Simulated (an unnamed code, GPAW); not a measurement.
# Mg/Ti(0001): simulated STM images

What would a tunnelling microscope show on Mg/Ti(0001)?

Program: GPAW 26.7.0 and the unnamed code. Level of theory: unnamed-code plane waves; slab in vacuum with a dipole correction, relaxation; PAW set soft_1, in the first sound run; inputs show where later runs differ. Results are calculated unless marked as measured.

### Step 1. The starting structure

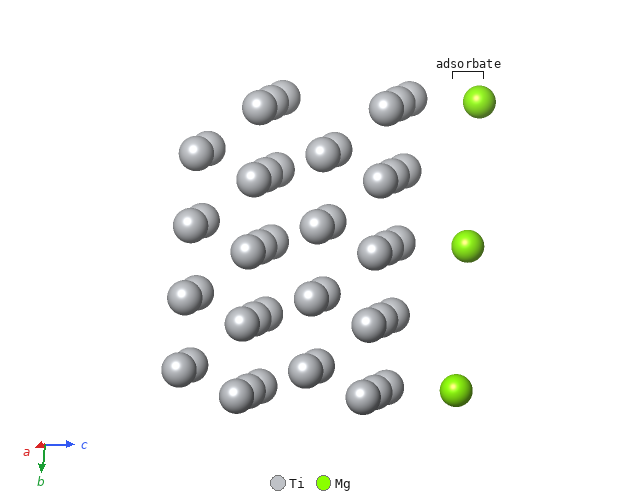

The starting structure, seen from the side, with the c axis across the page (titanium light grey, magnesium green). 1×2×1 cells are drawn. Some periodic images of atoms are drawn too.

The cell holds 17 atoms: 16 Ti and 1 Mg. Cell: a = 5.900 Å, b = 5.900 Å, c = 27.822 Å, α = 90.0°, β = 90.0°, γ = 60.0°. Vacuum lies along c.

### Step 2. Relaxation

Forces are removed first; all later runs use this geometry. The lowest 8 atoms are held at bulk positions and keep their forces.

input.yaml

```yaml
crystal:
  lattice:
    - [5.9, 0.0, 0.0]
    - [2.95, 5.1095498823, 0.0]
    - [0.0, 0.0, 27.8220986065]
  atoms:
    - { symbol: Ti, position: [0.3333333334, 0.3333333334, 0.3234838654] }
    - { symbol: Ti, position: [0.0, 0.0, 0.4076723385] }
    - { symbol: Ti, position: [0.3333333334, 0.3333333334, 0.4918608116] }
    - { symbol: Ti, position: [0.0, 0.0, 0.5760492847] }
    - { symbol: Ti, position: [0.3333333334, 0.8333333333, 0.3234838654] }
    - { symbol: Ti, position: [0.0, 0.5, 0.4076723385] }
    - { symbol: Ti, position: [0.3333333334, 0.8333333333, 0.4918608116] }
    - { symbol: Ti, position: [0.0, 0.5, 0.5760492847] }
    - { symbol: Ti, position: [0.8333333334, 0.3333333334, 0.3234838654] }
    - { symbol: Ti, position: [0.5, 0.0, 0.4076723385] }
    - { symbol: Ti, position: [0.8333333334, 0.3333333334, 0.4918608116] }
    - { symbol: Ti, position: [0.5, 0.0, 0.5760492847] }
    - { symbol: Ti, position: [0.8333333334, 0.8333333333, 0.3234838654] }
    - { symbol: Ti, position: [0.5, 0.5, 0.4076723385] }
    - { symbol: Ti, position: [0.8333333334, 0.8333333333, 0.4918608116] }
    - { symbol: Ti, position: [0.5, 0.5, 0.5760492847] }
    - { symbol: Mg, position: [0.25, 0.0, 0.6765161346] }
kpoints:
  mp_grid: { grid: [6, 6, 1] }
hamiltonian:
  xc: pbe
  pseudopotentials: { kind: paw, paw: { folder: soft_1 } }
scf:
  occupations: { method: fermi_dirac, width: 0.1 }
efield:
  axis: 3
  dipole_correction: true
  ramp_width: 0.05
relax:
  f_tol: 0.02
  max_steps: 60
  constraints: [{ sites: [0, 1, 4, 5, 8, 9, 12, 13] }]
output:
  write_potential: true
  write_density: true
  volumetric_format: npy
```

The run is started by

```sh
$ dft run input.yaml --threads 4 --pin off --max-ram 8192MiB --backend cpu --events-out ev --progress --plain --runs-dir out
```

Numbers of over 12 decimals in the logs are rounded to 6 here.

Output:

```text
Engine: dft, aarch64-unknown-linux-gnu
Pseudopotentials: kind: paw
Pseudopotential: Ti, paw, valence charge 12, recommended cutoff 420 eV (normal), soft_1/Ti.paw
Pseudopotential: Mg, paw, valence charge 10, recommended cutoff 420 eV (normal), soft_1/Mg.paw
Functional definition: PBE
  parameter kappa = 0.804
  parameter beta = 0.066725
  exchange = pbe_x(kappa = kappa, mu = beta*pi^2/3)
  correlation = pbe_c(beta = beta)
Crystal: 17 atoms, lattice volume = 838.735 Å³
Basis set: ecut = 420 eV, 16293 PW (Γ), exchange–correlation on 80×80×384 points (8 copies of the dense FFT grid, shifted against one another)
Bands: 122, of which v1, the nominal top of the filled ones, is band 101 counted from 1 (100 counted from 0)
Symmetry: 2 space group operations
Space group: Cm (ITA 8), of the structure as read, at distance tolerance 9.4e-5 Å
k-points: 13 of 36 (time reversal used)
Non-local potential: Ti, projectors of the file, l = 0: 3, l = 1: 2, l = 2: 3, l = 3: 1
Non-local potential: Mg, projectors of the file, l = 0: 3, l = 1: 2, l = 2: 1
PAW form: soft (Blöchl's): semilocal exchange-correlation on the pseudo side does not see the compensation charge
PAW one-centre angular grid: Ti, 590 points (default); XC on 64 Gauss nodes
PAW one-centre angular grid: Mg, 110 points (default); XC on 64 Gauss nodes
Initial density: superposition of atomic densities (neutral atoms: chi_scale 0, normalization atom)
Initial wavefunctions: pseudopotential atomic-orbital guess
Functional: x = pbe(κ = 0.804, μ = 0.219515), c = pbe(β = 0.066725)
SCF iter   1: F=—  HF=-41927.401766 eV  |F-HF|=—  |Δ(HF+E_count)|=         —  Δρ=5.30e-2  dr2=3.59e2  ethr=3.10e-3  p=-0.000 e·Å  D=-3.10e-7 V/Å  ΔV_dip=0.00 eV  dr2_dipole=4.21e0  V_vac-E_F(+/−)=7.78/7.78 eV  ⟨swp⟩=9.0  Hψ=7629  notcnv=0
efield: sawtooth ramp at fractional position 0.9750 (placed from the atoms, in the widest stretch of the axis that holds none; the zero of the levels goes with the place), width 0.0500; the density the first Hamiltonian is built on has a dipole p = -0.000 e·Å; the dipole correction subtracts the counter field D = -3.10e-7 V/Å, which shifts the + side's vacuum level by +0.00 eV against the − side's; the planar-averaged density in the ramp window peaks in size at 7.1e-7 e/Å³
preconditioner: auto → LDOS  [metal: Δε(μ)=0.004 eV  Ē_g=2.597 eV  σ=0.100 eV  W_gap=0.01  n_scr=126 (ndim 8)  ℏωp=10.4 eV  f_vac=0.543  D(μ)=27.31/eV (n_scr^D=200)  β→1.0]
SCF iter   2: F=—  HF=-41922.125081 eV  |F-HF|=—  |Δ(HF+E_count)|=    5.28e0  Δρ=3.64e-2  dr2=4.12e2  ethr=3.10e-3  p=0.654 e·Å  D=1.41e-1 V/Å  ΔV_dip=-3.92 eV  dr2_dipole=9.63e1  V_vac-E_F(+/−)=-1.15/2.78 eV  ⟨swp⟩=21.1  Hψ=20680  notcnv=0
SCF iter   3: F=—  HF=-41911.065180 eV  |F-HF|=—  |Δ(HF+E_count)|=    1.11e1  Δρ=1.15e-2  dr2=5.57e0  ethr=3.10e-3  p=0.357 e·Å  D=7.69e-2 V/Å  ΔV_dip=-2.14 eV  dr2_dipole=1.48e0  V_vac-E_F(+/−)=2.61/4.73 eV  ⟨swp⟩=15.8  Hψ=7286  notcnv=0
SCF iter   4: F=—  HF=-41911.154767 eV  |F-HF|=—  |Δ(HF+E_count)|=   8.96e-2  Δρ=4.49e-3  dr2=1.31e0  ethr=2.76e-3  p=0.164 e·Å  D=3.54e-2 V/Å  ΔV_dip=-0.99 eV  dr2_dipole=4.46e-1  V_vac-E_F(+/−)=3.88/4.87 eV  ⟨swp⟩=5.5  Hψ=3253  notcnv=0
SCF iter   5: F=—  HF=-41911.161321 eV  |F-HF|=—  |Δ(HF+E_count)|=   6.55e-3  Δρ=2.12e-3  dr2=3.92e-1  ethr=6.48e-4  p=-0.046 e·Å  D=-9.91e-3 V/Å  ΔV_dip=0.28 eV  dr2_dipole=3.88e-1  V_vac-E_F(+/−)=4.89/4.63 eV  ⟨swp⟩=4.2  Hψ=2544  notcnv=0
SCF iter   6: F=—  HF=-41911.179878 eV  |F-HF|=—  |Δ(HF+E_count)|=   1.86e-2  Δρ=8.50e-4  dr2=2.09e-1  ethr=1.94e-4  p=-0.115 e·Å  D=-2.48e-2 V/Å  ΔV_dip=0.69 eV  dr2_dipole=2.39e-1  V_vac-E_F(+/−)=5.21/4.54 eV  ⟨swp⟩=2.0  Hψ=1933  notcnv=0
SCF iter   7: F=—  HF=-41911.169119 eV  |F-HF|=—  |Δ(HF+E_count)|=   1.08e-2  Δρ=6.45e-4  dr2=1.41e-1  ethr=1.03e-4  p=-0.078 e·Å  D=-1.69e-2 V/Å  ΔV_dip=0.47 eV  dr2_dipole=1.48e-1  V_vac-E_F(+/−)=4.95/4.50 eV  ⟨swp⟩=2.0  Hψ=1688  notcnv=0
SCF iter   8: F=—  HF=-41911.141861 eV  |F-HF|=—  |Δ(HF+E_count)|=   2.73e-2  Δρ=4.09e-4  dr2=4.72e-2  ethr=6.97e-5  p=0.029 e·Å  D=6.28e-3 V/Å  ΔV_dip=-0.17 eV  dr2_dipole=6.05e-2  V_vac-E_F(+/−)=4.25/4.44 eV  ⟨swp⟩=2.1  Hψ=1956  notcnv=0
SCF iter   9: F=—  HF=-41911.128760 eV  |F-HF|=—  |Δ(HF+E_count)|=   1.31e-2  Δρ=3.25e-4  dr2=5.80e-3  ethr=2.34e-5  p=0.198 e·Å  D=4.27e-2 V/Å  ΔV_dip=-1.19 eV  dr2_dipole=3.40e-5  V_vac-E_F(+/−)=3.19/4.38 eV  ⟨swp⟩=4.2  Hψ=2616  notcnv=0
SCF iter  10: F=—  HF=-41911.136253 eV  |F-HF|=—  |Δ(HF+E_count)|=   7.49e-3  Δρ=3.82e-4  dr2=3.34e-2  ethr=2.87e-6  p=0.337 e·Å  D=7.26e-2 V/Å  ΔV_dip=-2.02 eV  dr2_dipole=3.62e-2  V_vac-E_F(+/−)=2.35/4.37 eV  ⟨swp⟩=5.2  Hψ=4310  notcnv=0
SCF iter  11: F=—  HF=-41911.129522 eV  |F-HF|=—  |Δ(HF+E_count)|=   6.73e-3  Δρ=9.77e-5  dr2=1.34e-4  ethr=2.87e-6  p=0.230 e·Å  D=4.96e-2 V/Å  ΔV_dip=-1.38 eV  dr2_dipole=3.26e-5  V_vac-E_F(+/−)=3.02/4.40 eV  ⟨swp⟩=3.8  Hψ=2662  notcnv=0
SCF iter  12: F=—  HF=-41911.129584 eV  |F-HF|=—  |Δ(HF+E_count)|=   6.19e-5  Δρ=2.93e-5  dr2=1.44e-5  ethr=6.64e-8  p=0.226 e·Å  D=4.87e-2 V/Å  ΔV_dip=-1.35 eV  dr2_dipole=6.89e-6  V_vac-E_F(+/−)=3.05/4.40 eV  ⟨swp⟩=8.2  Hψ=4516  notcnv=0
SCF iter  13: F=-41911.129591 eV  HF=-41911.129592 eV  |F-HF|=1.15e-6  |Δ(HF+E_count)|=   8.27e-6  Δρ=1.20e-5  dr2=2.63e-6  ethr=4.95e-9  p=0.225 e·Å  D=4.86e-2 V/Å  ΔV_dip=-1.35 eV  dr2_dipole=1.01e-6  V_vac-E_F(+/−)=3.05/4.40 eV  ⟨swp⟩=30.0  Hψ=28223  notcnv=0
SCF 1 converged in 13 iterations: F = -41911.129591 eV  dr2 = 2.63e-6
  Residual-converged pass: ⟨swp⟩=1.8  Hψ=1959  notcnv=0  max |occ|·‖R‖ = 7.1e-9 eV (tolerance 1.0e-8 eV)  dr2=2.63e-6  dr2_onsite=9.92e-8  max |Δocc| = 1.0e-10
  greatest PAW one-centre occupation: 1.000 electrons in one spin orbital (limit 2), on the Mg atom at site 16 (counted from 0), in its partial waves of l = 0
relax step   1: F+E_penalty+E_count = -41911.12959081 eV  Δ(F+E_penalty+E_count) = +0.000e0 eV  max|allowed force component| = 9.252e-1 eV/Å  Δτ_max = 0.0000 Å  (13 SCF iters, dr2 threshold 1.00e-5 eV, accepted)
Initial density: handed on by an earlier stage of this run
Initial wavefunctions: those handed on with the density
SCF iter   1: F=—  HF=-41911.583112 eV  |F-HF|=—  |Δ(HF+E_count)|=         —  Δρ=8.23e-3  dr2=6.40e0  ethr=3.10e-3  p=0.225 e·Å  D=4.86e-2 V/Å  ΔV_dip=-1.35 eV  dr2_dipole=1.07e0  V_vac-E_F(+/−)=3.06/4.41 eV  ⟨swp⟩=4.3  Hψ=3546  notcnv=0
[...]
relax step   5: F+E_penalty+E_count = -41911.58805094 eV  Δ(F+E_penalty+E_count) = -1.577e-2 eV  max|allowed force component| = 7.562e-2 eV/Å  Δτ_max = 0.2000 Å  (7 SCF iters, dr2 threshold 1.22e-6 eV, accepted)
[...]
relax step   6: F+E_penalty+E_count = -41911.59823307 eV  Δ(F+E_penalty+E_count) = -1.018e-2 eV  max|allowed force component| = 5.283e-2 eV/Å  Δτ_max = 0.2000 Å  (8 SCF iters, dr2 threshold 5.99e-7 eV, accepted)
[...]
relax step   7: F+E_penalty+E_count = -41911.60376966 eV  Δ(F+E_penalty+E_count) = -5.537e-3 eV  max|allowed force component| = 2.603e-2 eV/Å  Δτ_max = 0.2000 Å  (7 SCF iters, dr2 threshold 1.36e-6 eV, accepted)
[...]
relax step   8: F+E_penalty+E_count = -41911.60494602 eV  Δ(F+E_penalty+E_count) = -1.176e-3 eV  max|allowed force component| = 3.343e-2 eV/Å  Δτ_max = 0.1427 Å  (7 SCF iters, accepted)
SCF iter   1: F=—  HF=-41911.604764 eV  |F-HF|=—  |Δ(HF+E_count)|=         —  Δρ=3.99e-4  dr2=6.79e-3  ethr=6.87e-6  p=0.228 e·Å  D=4.93e-2 V/Å  ΔV_dip=-1.37 eV  dr2_dipole=5.35e-4  V_vac-E_F(+/−)=3.04/4.41 eV  ⟨swp⟩=3.8  Hψ=3519  notcnv=0
efield: sawtooth ramp at fractional position 0.9750 (handed on by an earlier solve), width 0.0500; the density the first Hamiltonian is built on has a dipole p = 0.228 e·Å; the dipole correction subtracts the counter field D = 4.93e-2 V/Å, which shifts the + side's vacuum level by -1.37 eV against the − side's; the planar-averaged density in the ramp window peaks in size at 1.6e-6 e/Å³
preconditioner: auto → LDOS  [metal: Δε(μ)=0.012 eV  Ē_g=2.161 eV  σ=0.100 eV  W_gap=0.03  n_scr=126 (ndim 8)  ℏωp=10.4 eV  f_vac=0.563  D(μ)=30.13/eV (n_scr^D=244)  β→1.0]
SCF iter   2: F=—  HF=-41911.604596 eV  |F-HF|=—  |Δ(HF+E_count)|=   1.67e-4  Δρ=1.57e-4  dr2=3.85e-4  ethr=3.36e-6  p=0.229 e·Å  D=4.93e-2 V/Å  ΔV_dip=-1.37 eV  dr2_dipole=6.09e-5  V_vac-E_F(+/−)=3.04/4.41 eV  ⟨swp⟩=1.5  Hψ=1840  notcnv=0
SCF iter   3: F=—  HF=-41911.604596 eV  |F-HF|=—  |Δ(HF+E_count)|=   2.05e-7  Δρ=7.15e-5  dr2=9.41e-5  ethr=1.91e-7  p=0.228 e·Å  D=4.92e-2 V/Å  ΔV_dip=-1.37 eV  dr2_dipole=1.01e-5  V_vac-E_F(+/−)=3.04/4.41 eV  ⟨swp⟩=2.0  Hψ=2852  notcnv=0
SCF iter   4: F=—  HF=-41911.605175 eV  |F-HF|=—  |Δ(HF+E_count)|=   5.79e-4  Δρ=1.82e-5  dr2=4.44e-6  ethr=4.66e-8  p=0.228 e·Å  D=4.92e-2 V/Å  ΔV_dip=-1.37 eV  dr2_dipole=3.09e-7  V_vac-E_F(+/−)=3.04/4.41 eV  ⟨swp⟩=2.5  Hψ=2155  notcnv=0
SCF iter   5: F=—  HF=-41911.605178 eV  |F-HF|=—  |Δ(HF+E_count)|=   2.80e-6  Δρ=9.92e-6  dr2=1.40e-6  ethr=2.20e-9  p=0.228 e·Å  D=4.92e-2 V/Å  ΔV_dip=-1.37 eV  dr2_dipole=3.38e-8  V_vac-E_F(+/−)=3.04/4.41 eV  ⟨swp⟩=2.9  Hψ=2998  notcnv=0
SCF iter   6: F=—  HF=-41911.605178 eV  |F-HF|=—  |Δ(HF+E_count)|=   1.10e-7  Δρ=2.20e-6  dr2=2.17e-7  ethr=6.95e-10  p=0.228 e·Å  D=4.92e-2 V/Å  ΔV_dip=-1.37 eV  dr2_dipole=7.02e-8  V_vac-E_F(+/−)=3.04/4.41 eV  ⟨swp⟩=2.2  Hψ=2546  notcnv=0
SCF iter   7: F=-41911.605178 eV  HF=-41911.605178 eV  |F-HF|=8.29e-10  |Δ(HF+E_count)|=   6.40e-8  Δρ=1.07e-6  dr2=1.61e-8  ethr=4.95e-11  p=0.228 e·Å  D=4.92e-2 V/Å  ΔV_dip=-1.37 eV  dr2_dipole=5.29e-12  V_vac-E_F(+/−)=3.04/4.41 eV  ⟨swp⟩=11.6  Hψ=12257  notcnv=0
SCF 9 converged in 7 iterations: F = -41911.605178 eV  dr2 = 1.61e-8
relax step   9: F+E_penalty+E_count = -41911.60517794 eV  Δ(F+E_penalty+E_count) = -2.319e-4 eV  max|allowed force component| = 6.445e-3 eV/Å  Δτ_max = 0.0277 Å  (7 SCF iters, accepted)
NSCF: frozen V_eff on 13 k-points
the band table was solved once a step of the walk had ended and its energy, with any forces and stress, was formed, with the checks that follow a solve (6858 applications of the Hamiltonian). They found nothing against the state; the energy, forces and stress were not computed again (output.eigenvalues in the input reference)
SCF converged after 7 iterations
Free energy (F): -41911.605178 eV
Harris-Foulkes:  -41911.605178 eV  (|F-HF|=8.29e-10)
Internal energy: -41910.624176 eV  (E = F + TS)
E sigma→0 (E₀):  -41911.114677 eV
Entropy (-TS):   -0.981002 eV (-57.706 meV/atom)
Fermi energy:    2.272799 eV
Dipole field:    D = 0.049208 V/Å  (p = 0.228086 e·Å, saw-weighted, corrected)
Work function:   Φ+ = 3.0426 eV   Φ− = 4.4116 eV
Levels:          The Fermi level and band energies are counted from a zero that moves with the ramp; work functions are not
--- Per-component energies (eV) ---
  E_band       = -5040.379552
  E_kinetic    = 4552.300907
  E_local      = -253983.096222  (includes V_loc(G=0)·N_el)
  E_nonlocal   = 1166.254843
  E_hartree    = 124192.809534
  E_xc         = -1872.571401
  E_vxc        = -2344.534158  (∫ρ·V_xc dr)
  E_paw        = -16976.761960  (= ΣΔE_a)
  E_vpaw       = -2828.103824  (= ΣTr[D̂ρ^β])
  E_aug_tail   = -0.001433  (compensation charges beyond the density's cutoff)
  E_efield     = 0.005612  (sawtooth field / dipole correction)
  E_vefield    = 11.177940  (∫n·V_field dr)
  E_ewald      = 101010.435944
  E_smearing   = -0.981002  (= −TS)
  E_closure    = -0.000000  (closes the sum)
  Σ components = -41911.605178   (vs F -41911.605178, Δ=0.00e0)
--- Forces (eV/Å), atoms counted from 1 ---
  atom   1  Ti     0.01453258    -0.00928247     0.57682571
  atom   2  Ti    -0.05171441     0.03023680    -0.62050893
  atom   3  Ti     0.00066959    -0.00497684    -0.00305818
  atom   4  Ti     0.00109623     0.00102723     0.00055118
  atom   5  Ti     0.00000000     0.00057242     0.54720982
  atom   6  Ti     0.00000000    -0.00328745    -0.43279729
  atom   7  Ti     0.00000000     0.00221241     0.00612720
  atom   8  Ti     0.00000000     0.00082371     0.00644494
  atom   9  Ti    -0.01453258    -0.00928247     0.57682571
  atom  10  Ti     0.05171441     0.03023680    -0.62050893
  atom  11  Ti    -0.00066959    -0.00497684    -0.00305818
  atom  12  Ti    -0.00109623     0.00102723     0.00055118
  atom  13  Ti     0.00000000     0.01744962     0.57591927
  atom  14  Ti     0.00000000    -0.05984387    -0.61669695
  atom  15  Ti     0.00000000     0.00626336     0.00382242
  atom  16  Ti     0.00000000     0.00082948    -0.00174670
  atom  17  Mg     0.00000000     0.00099695     0.00412566
  max |Σ_I F_I| component: 2.79e-5 eV/Å
--- Band table (eV; the first three rows and the last of 13) ---
  k-point 0: bands = [... 97 lower, 2.2907, 2.6145, 2.6371, 2.6379, 2.6582, 2.7212, 2.9412, 2.9417, ... 17 higher]
  k-point 1: bands = [... 97 lower, 2.2695, 2.4128, 2.5062, 2.5238, 2.5455, 2.6225, 2.7853, 2.8167, ... 17 higher]
  k-point 2: bands = [... 97 lower, 2.0943, 2.1134, 2.2725, 2.2847, 2.3280, 2.3519, 2.4771, 2.5174, ... 17 higher]
  k-point 12: bands = [... 97 lower, 1.8938, 1.9472, 2.0508, 2.1126, 2.1503, 2.2083, 2.2840, 2.3438, ... 17 higher]
--- Relaxed structure (9 steps of the walk, 9 accepted, 0 SCFs on fresh bases) ---
  F+E_penalty+E_count = -41911.60517794 eV   max|allowed force component| = 6.445e-3 eV/Å
  atoms:
    - { symbol: Ti, position: [0.333333, 0.3333333334, 0.323484] }
    - { symbol: Ti, position: [-1.6326809188325034e-17, 0.0, 0.4076723385] }
    - { symbol: Ti, position: [0.325616, 0.337205, 0.494179] }
    - { symbol: Ti, position: [0.00329622, -0.00211384, 0.571108] }
    - { symbol: Ti, position: [0.333333, 0.8333333333, 0.323484] }
    - { symbol: Ti, position: [0.0, 0.5, 0.4076723385] }
    - { symbol: Ti, position: [0.333497, 0.833006, 0.491288] }
    - { symbol: Ti, position: [0.000256041, 0.499488, 0.578399] }
    - { symbol: Ti, position: [0.8333333333, 0.3333333334, 0.323484] }
    - { symbol: Ti, position: [0.500000, 0.0, 0.4076723385] }
    - { symbol: Ti, position: [0.837179, 0.337205, 0.494179] }
    - { symbol: Ti, position: [0.498818, -0.00211384, 0.571108] }
    - { symbol: Ti, position: [0.833333, 0.8333333333, 0.323484] }
    - { symbol: Ti, position: [0.500000, 0.5, 0.4076723385] }
    - { symbol: Ti, position: [0.837548, 0.824904, 0.494066] }
    - { symbol: Ti, position: [0.498490, 0.503020, 0.571265] }
    - { symbol: Mg, position: [0.332504, -0.165008, 0.656097] }
```

The job ended after 5.6 min (4 threads of Arm Neoverse V2, shared host; peak memory 2.5 GiB; 22 min of CPU time).

Step by step:

```csv
step,energy less that of the first step (eV),largest force component (eV/Å)
1,0.0000,0.9252
2,-0.2653,0.7898
3,-0.3956,0.3333
4,-0.4427,0.1079
5,-0.4585,0.0756
6,-0.4686,0.0528
7,-0.4742,0.0260
8,-0.4754,0.0334
9,-0.4756,0.0064
```

The run keeps the 2 symmetry operations that it works with, so distortions that break them were not tested.

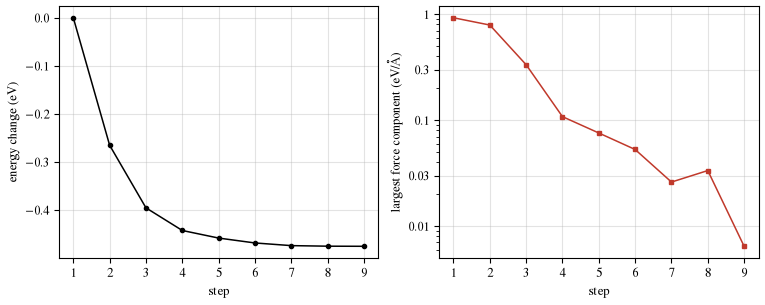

Energy and largest force along the relaxation.

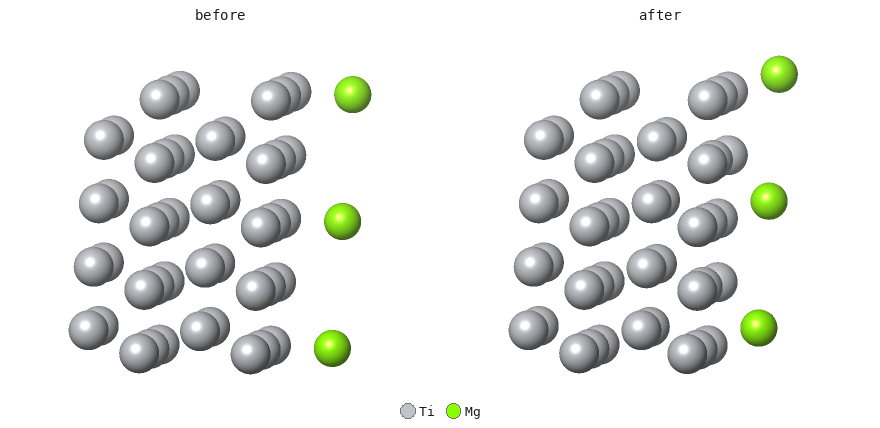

The structure before and after the relaxation, drawn at the same scale.

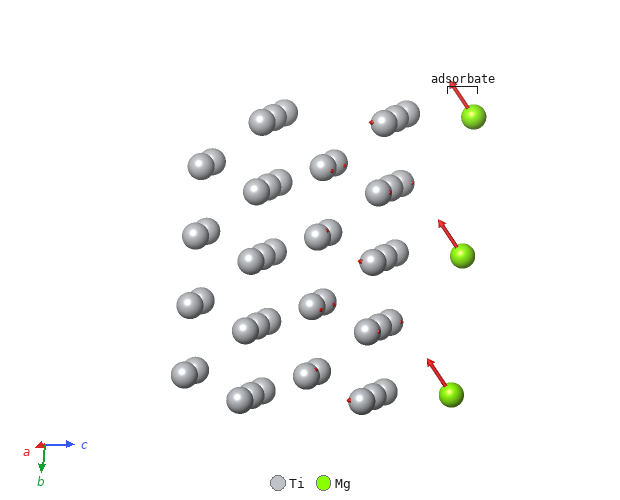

Displacements in the relaxation, exaggerated; the longest in the cell stands for 1.02 Å. 1×2×1 cells are drawn. Some periodic images of atoms are drawn too.

The atoms that moved most (Å):

```csv
atom,dx,dy,dz,length
Mg17,0.000,-0.843,-0.568,1.017
Ti12,-0.013,-0.011,-0.137,0.139
Ti4,0.013,-0.011,-0.137,0.139
Ti16,0.000,0.015,-0.133,0.134
Ti3,-0.034,0.020,0.064,0.076
Ti11,0.034,0.020,0.064,0.076
Ti15,0.000,-0.043,0.061,0.075
Ti8,0.000,-0.003,0.065,0.065
```

Numbers from this step:

- free energy: -41911.6052 eV
- smearing term TS: 0.9810 eV
- symmetry operations: 2
- upper work function: 3.043 eV
- lower work function: 4.412 eV
- dipole along the normal: 0.2281 e·Å
- dipole field: 0.04921 V/Å
- vacuum level above: 5.315 eV
- vacuum level below: 6.684 eV

(Continued in part 2 of 3.)

[Logs are printed without paths, hosts, clocks, repeated set-up lines and the standing remarks that a program may print on its own settings, such as how far it seeks lower states.]

[Hosts, paths, dates, database ids (printed as entryN), source tags and the programs' standing remarks are cut or masked in the printed files.]
